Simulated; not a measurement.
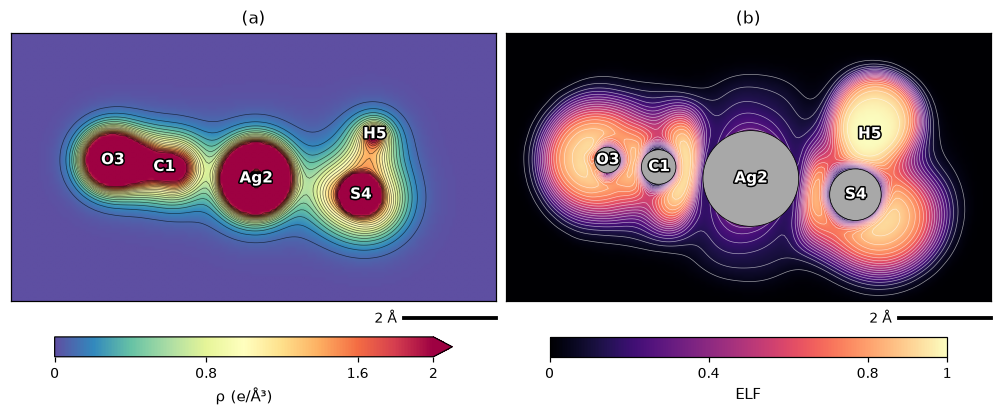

*CHAgOS. (a) electron density; (b) ELF on the molecular plane. Grey discs cover the atomic cores in the ELF map.*

Geometry: PBE0-D3(BJ)/def2-SVP; core potentials replace the inner electrons of Ag.

These are results of isolated molecule in a Gaussian basis; Kohn-Sham density functional theory, functional PBE0, not measurements.

The calculation's input:

```
crystal:
  periodic: [false, false, false]
  atoms:
    - {symbol: C, position_ang: [1.621201, 0.642168, -1.404722]}
    - {symbol: Ag, position_ang: [0.002452, 0.143083, -0.294639]}
    - {symbol: O, position_ang: [2.523612, 0.929317, -2.016513]}
    - {symbol: S, position_ang: [-1.849426, -0.482115, 0.932878]}
    - {symbol: H, position_ang: [-1.804628, 0.601428, 1.741235]}
basis:
  gaussian:
    orbitals: def2-TZVPD
hamiltonian:
  xc: pbe0
output:
  forces: true
  orbitals: {seedname: orbitals}
```

Command:

```sh
dft run input.yaml --threads 1 --pin off --max-ram 2610MiB --events-out events.jsonl --progress --plain --runs-dir runs
```

Q: Describe what can be read from this map.

A: The plane passes through C, Ag, O, S and H nuclei. C–O (1.13 Å): the density is about 4.2 e/Å³ at the midpoint; the ELF peaks at about 0.85 between the atoms: a multiple bond. C–Ag (2.03 Å): ρ is about 0.79 e/Å³ halfway; the ELF peaks at about 0.95 in the valence shell of C, 0.6 Å from its nucleus, and is about 0.15 at the midpoint. Ag–S (2.31 Å): the density is about 0.64 e/Å³ at the midpoint; the ELF peaks at about 0.85 in the valence shell of S, 0.9 Å from its nucleus, and is about 0.40 at the midpoint. S–H (1.35 Å): ρ at the midpoint is about 1.4 e/Å³; the ELF climbs to about 1 towards the hydrogen, as it does in any bond to H. The ELF also peaks beside O3, away from the bonds: lone-pair regions.

The run behind this (5 atoms in its input) took 8.7 s on one thread of Arm Neoverse V1. The host was shared, so the time is rough. The program was a development build.
